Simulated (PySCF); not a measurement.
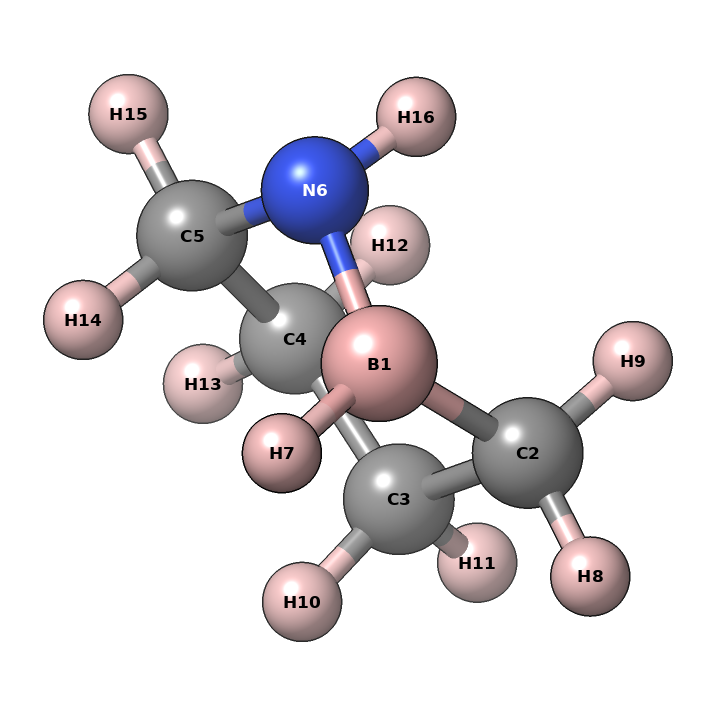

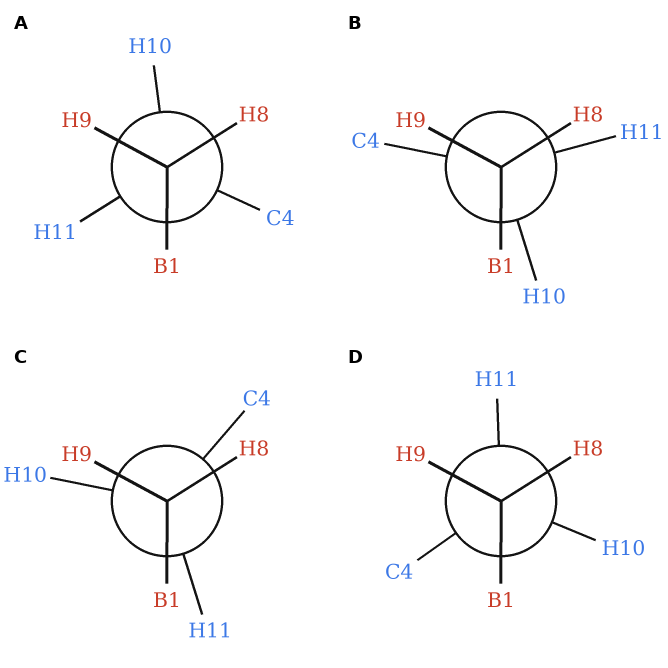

Depth is shown by fading: the farther an atom, the more it takes the colour of the background. Bonds that would overlap in a projection are set slightly apart. Computed geometry: PBE0-D3(BJ)/def2-SVP optimisation. No frequency run is at hand to confirm it as a minimum.

> Which Newman projection shows the view along C2–C3, with C2 in front?

D. The torsion angle B1–C2–C3–C4 is 55°, synclinal (gauche).

Run time: the PBE0-D3(BJ)/def2-SVP geometry optimisation behind this (16 atoms in its input) took 31 s of wall time on one thread (processor not recorded).
